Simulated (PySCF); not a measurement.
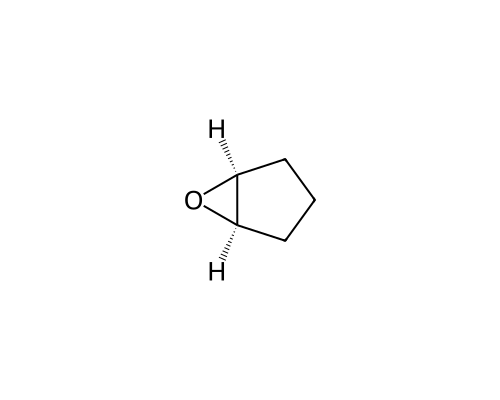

The geometry was computed by an optimisation with PBE0-D3(BJ)/def2-SVP. No frequency run is at hand to confirm it as a minimum. Program: PySCF 2.14.0.

At this fixed geometry, give HOMO energy (eV), HOMO–LUMO gap (eV) at these levels: B3LYP/def2-SVPD; B3LYP/def2-SVPD in acetone (IEF-PCM); B3LYP/def2-SVPD in dimethylsulfoxide (IEF-PCM); BHandHLYP/aug-pcX-1 (pcseg-1 on H); PBE0/pcSseg-1 in acetone (IEF-PCM); PBE0/pcSseg-1 in dimethylsulfoxide (IEF-PCM).

```
                                         level  HOMO energy (eV)  HOMO–LUMO gap (eV)
                               B3LYP/def2-SVPD             −7.41                7.91
          B3LYP/def2-SVPD in acetone (IEF-PCM)             −7.48                8.14
B3LYP/def2-SVPD in dimethylsulfoxide (IEF-PCM)             −7.48                8.15
            BHandHLYP/aug-pcX-1 (pcseg-1 on H)             −9.12                9.81
            PBE0/pcSseg-1 in acetone (IEF-PCM)             −7.66                9.40
  PBE0/pcSseg-1 in dimethylsulfoxide (IEF-PCM)             −7.66                9.42
```

Cost: 6 timed runs behind this (inputs of 14 atoms) needed 33 to 59 s of wall time each (median 51 s), on one thread (processor not recorded). For example: PBE0/pcSseg-1 NMR shielding (2 runs), 33 to 38 s each; TDDFT B3LYP/def2-SVPD (3 runs), 51 to 59 s each. The times give a sense of scale, and aren't a controlled comparison.
